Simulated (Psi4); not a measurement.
# BH2F: excited-state calculation (part 1 of 2)

- system: BH2F, SMILES BF
- method: EOM-CCSD/jun-cc-pV(D+d)Z, RHF (Psi4 1.11)

The geometry comes from this level: PBE0-D4/def2-TZVP.

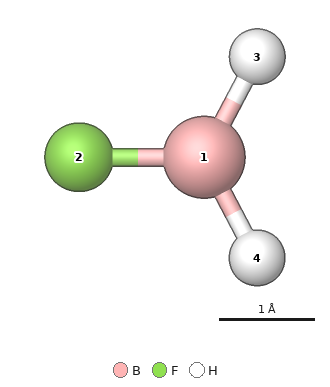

The structure as given in the input (ball-and-stick view, seen on its broad side; atoms are numbered from 1 in the order of the input). Bond lengths as drawn: B–F 1.32 Å and B–H 1.20 Å.

The input (job.in):
```
memory 1.6 GB

molecule system {
  0 1
  B
  F 1 r2
  H 1 r3 2 a3
  H 1 r4 3 a4 2 d4

  r2 = 1.31676
  r3 = 1.19744
  a3 = 117.81998
  r4 = 1.197502
  a4 = 124.37076
  d4 = 179.9978
  symmetry c1
}

set basis jun-cc-pV(D+d)Z
set reference rhf
set scf_type pk
set roots_per_irrep [3]
set level_shift 0.1
set maxiter 60

energy('eom-ccsd')
```

Hardware: 1 thread of AMD EPYC (Zen 3), 24 GiB of memory available, shared host.

Command:
```bash
psi4 -n 1 job.in job.out
```

Output:
```
Psi4 1.11 release

   => Loading Basis Set <=

    Name: JUN-CC-PV(D+D)Z
    Role: ORBITAL
    Keyword: BASIS

         ---------------------------------------------------------
                                   SCF
                              RHF Reference
                        1 Threads,   1525 MiB Core
         ---------------------------------------------------------

  ==> Geometry <==

    Molecular point group: c1
    Full point group: C1

    Geometry (in Angstrom), charge = 0, multiplicity = 1:

       Center              X                  Y                   Z               Mass
    ------------   -----------------  -----------------  -----------------  -----------------
         B            0.000001194428     0.000005015903    -0.746020541628    11.009305360000
         F            0.000001194428     0.000005015903     0.570739458372    18.998403162730
         H            0.000001194428     1.059042846596    -1.304859898475     1.007825032230
         H           -0.000036758183    -1.059192193710    -1.304690667653     1.007825032230

  Running in c1 symmetry.

  Rotational constants: A =      7.45578  B =      1.07051  C =      0.93610 [cm^-1]
  Rotational constants: A = 223518.64470  B =  32093.01852  C =  28063.61773 [MHz]
  Nuclear repulsion =   27.175763590722536

  Charge       = 0
  Multiplicity = 1
  Electrons    = 16
  Nalpha       = 8
  Nbeta        = 8

  ==> Algorithm <==

  SCF Algorithm Type is PK.
  DIIS enabled.
  MOM disabled.
  Fractional occupation disabled.
  Guess Type is SAD.
  Energy threshold   = 1.00e-08
  Density threshold  = 1.00e-08
  Integral threshold = 1.00e-12

  ==> Primary Basis <==

  Basis Set: JUN-CC-PV(D+D)Z
    Blend: JUN-CC-PV(D+D)Z
    Number of shells: 22
    Number of basis functions: 46
    Number of Cartesian functions: 48
    Spherical Harmonics?: true
    Max angular momentum: 2

  ==> Integral Setup <==

  Using in-core PK algorithm.
   Calculation information:
      Number of atoms:                   4
      Number of AO shells:              22
      Number of primitives:             58
      Number of atomic orbitals:        48
      Number of basis functions:        46

      Integral cutoff                 1.00e-12
      Number of threads:                 1

  Performing in-core PK
  Using 1169642 doubles for integral storage.
  We computed 32131 shell quartets total.
  Whereas there are 32131 unique shell quartets.

  ==> DiskJK: Disk-Based J/K Matrices <==

    J tasked:                  Yes
    K tasked:                  Yes
    wK tasked:                  No
    Memory [MiB]:             1144
    Schwarz Cutoff:          1E-12

  Minimum eigenvalue in the overlap matrix is 2.5120342313E-03.
  Reciprocal condition number of the overlap matrix is 4.9294436737E-04.
    Using symmetric orthogonalization.

  ==> Pre-Iterations <==

  SCF Guess: Superposition of Atomic Densities via on-the-fly atomic UHF (no occupation information).

   -------------------------
    Irrep   Nso     Nmo
   -------------------------
     A         46      46
   -------------------------
    Total      46      46
   -------------------------

  ==> Iterations <==

                        Total Energy        Delta E     RMS |[F,P]|

   @RHF iter SAD:  -124.50585234253657   -1.24506e+02   0.00000e+00
   @RHF iter   1:  -125.30421890204862   -7.98367e-01   5.67166e-03 DIIS/ADIIS
   @RHF iter   2:  -125.32019265016561   -1.59737e-02   3.63479e-03 DIIS/ADIIS
   @RHF iter   3:  -125.32877159859241   -8.57895e-03   3.10452e-04 DIIS/ADIIS
   @RHF iter   4:  -125.32891827654140   -1.46678e-04   3.45345e-05 DIIS
   @RHF iter   5:  -125.32892085855529   -2.58201e-06   1.10275e-05 DIIS
   @RHF iter   6:  -125.32892117602442   -3.17469e-07   2.62823e-06 DIIS
   @RHF iter   7:  -125.32892119466177   -1.86374e-08   4.42140e-07 DIIS
   @RHF iter   8:  -125.32892119517552   -5.13751e-10   5.22617e-08 DIIS
   @RHF iter   9:  -125.32892119518242   -6.89226e-12   1.06564e-08 DIIS
   @RHF iter  10:  -125.32892119518277   -3.55271e-13   1.63252e-09 DIIS
  Energy and wave function converged.

  ==> Post-Iterations <==

    Orbital Energies [Eh]
    ---------------------

    Doubly Occupied:

       1A    -26.319027     2A     -7.682498     3A     -1.630047
       4A     -0.798684     5A     -0.709700     6A     -0.678269
       7A     -0.629044     8A     -0.488053

    Virtual:

       9A      0.041922    10A      0.057247    11A      0.062806
      12A      0.068956    13A      0.127972    14A      0.252153
      15A      0.260033    16A      0.290395    17A      0.291677
      18A      0.293593    19A      0.367960    20A      0.429342
      21A      0.488391    22A      0.546233    23A      0.654162
      24A      0.766411    25A      0.825296    26A      0.850204
      27A      0.891629    28A      1.011751    29A      1.312194
      30A      1.386805    31A      1.393200    32A      1.703271
      33A      1.726688    34A      1.797234    35A      1.807313
      36A      1.933689    37A      1.972068    38A      2.247332
      39A      2.469555    40A      2.582015    41A      2.717042
      42A      3.986955    43A      4.022379    44A      4.139954
      45A      4.327544    46A      4.514309

    Final Occupation by Irrep:
              A
    DOCC [     8 ]
    NA   [     8 ]
    NB   [     8 ]

  @RHF Final Energy:  -125.32892119518277

   => Energetics <=

    Nuclear Repulsion Energy =             27.1757635907225357
    One-Electron Energy =                -227.1387262899985728
    Two-Electron Energy =                  74.6340415040932612
    Total Energy =                       -125.3289211951827724

Computation Completed

Properties will be evaluated at   0.000000,   0.000000,   0.000000 [a0]

Properties computed using the SCF density matrix

 Multipole Moments:

 ------------------------------------------------------------------------------------
     Multipole            Electronic (a.u.)      Nuclear  (a.u.)        Total (a.u.)
 ------------------------------------------------------------------------------------

 L = 1.  Multiply by 2.5417464519 to convert [e a0] to [Debye]
 Dipole X            :          0.0000487           -0.0000356            0.0000131
 Dipole Y            :          0.0002422           -0.0001495            0.0000927
 Dipole Z            :          1.8295041           -2.2733370           -0.4438330
 Magnitude           :                                                    0.4438330

 ------------------------------------------------------------------------------------

	total time  =          1 seconds =       0.02 minutes
 MINTS: Wrapper to libmints.

   Calculation information:
      Number of threads:                 1
      Number of atoms:                   4
      Number of AO shells:              22
      Number of SO shells:              22
      Number of primitives:             58
      Number of atomic orbitals:        48
      Number of basis functions:        46

      Number of irreps:                  1
      Integral cutoff                 1.00e-12
      Number of functions per irrep: [  46 ]

 OEINTS: Overlap, kinetic, potential, dipole, and quadrupole integrals
         stored in file 35.

      Computing two-electron integrals...done
      Computed 344394 non-zero two-electron integrals.
        Stored in file 33.

	Wfn Parameters:
	--------------------
	Wavefunction         = CCSD
	Number of irreps     = 1
	Number of MOs        = 46
	Number of active MOs = 46
	AO-Basis             = NONE
	Semicanonical        = false
	Reference            = RHF
	Print Level          = 1

	IRREP	# MOs	# FZDC	# DOCC	# SOCC	# VIRT	# FZVR
	-----	-----	------	------	------	------	------
	 A	   46	    0	    8	    0	    38	    0
	Transforming integrals...
	IWL integrals will be deleted.
	(OO|OO)...
	Presorting SO-basis two-electron integrals.
	Sorting File: SO Ints (nn|nn) nbuckets = 1
	Constructing frozen core operators
	Starting first half-transformation.
	Sorting half-transformed integrals.
	First half integral transformation complete.
	Starting second half-transformation.
	Two-electron integral transformation complete.
	(OO|OV)...
	Starting second half-transformation.
	Two-electron integral transformation complete.
	(OO|VV)...
	Starting second half-transformation.
	Two-electron integral transformation complete.
	(OV|OO)...
	Starting first half-transformation.
	Sorting half-transformed integrals.
	First half integral transformation complete.
	Starting second half-transformation.
	Two-electron integral transformation complete.
	(OV|OV)...
	Starting second half-transformation.
	Two-electron integral transformation complete.
	(OV|VV)...
	Starting second half-transformation.
	Two-electron integral transformation complete.
	(VV|OO)...
	Starting first half-transformation.
	Sorting half-transformed integrals.
	First half integral transformation complete.
	Starting second half-transformation.
	Two-electron integral transformation complete.
	(VV|OV)...
	Starting second half-transformation.
	Two-electron integral transformation complete.
	(VV|VV)...
	Starting second half-transformation.
	Two-electron integral transformation complete.
	Frozen core energy     =      0.00000000000000

	Size of irrep 0 of <ab|cd> integrals:      2.085 (MW) /     16.681 (MB)
	Total:                                     2.085 (MW) /     16.681 (MB)

	Size of irrep 0 of <ia|bc> integrals:      0.439 (MW) /      3.512 (MB)
	Total:                                     0.439 (MW) /      3.512 (MB)

	Size of irrep 0 of tijab amplitudes:       0.092 (MW) /      0.739 (MB)
	Total:                                     0.092 (MW) /      0.739 (MB)

	Nuclear Rep. energy          =     27.17576359072254
	SCF energy                   =   -125.32892119518277
	One-electron energy          =   -227.13872631805529
	Two-electron energy          =     74.63404153215002
	Reference energy             =   -125.32892119518274

	total time  =          1 seconds =       0.02 minutes
            **************************
            *                        *
            *        CCENERGY        *
            *                        *
            **************************

    Nuclear Rep. energy (wfn)     =   27.175763590722536
    SCF energy          (wfn)     = -125.328921195182772
    Reference energy    (file100) = -125.328921195182744

    Input parameters:
    -----------------
    Wave function   =     CCSD
    Reference wfn   =     RHF
    Brueckner       =     No
    Memory (Mbytes) =     1600.0
    Maxiter         =     60
    R_Convergence   =     1.0e-07
    E_Convergence   =     1.0e-06
    Restart         =     Yes
    DIIS            =     Yes
    AO Basis        =     NONE
    ABCD            =     NEW
    Cache Level     =     2
    Cache Type      =     LOW
    Print Level     =     1
    Num. of threads =     1
    # Amps to Print =     10
    Print MP2 Amps? =     No
    Analyze T2 Amps =     No
    Print Pair Ener =     No
    Local CC        =     No
    SCS-MP2         =     False
    SCSN-MP2        =     False
    SCS-CCSD        =     False
```

The Psi4 run behind this (4 atoms in its input) needed 8.4 s (wall time) on one thread of AMD EPYC 7B13 (Zen 3). The machine was shared, so the time is rough.
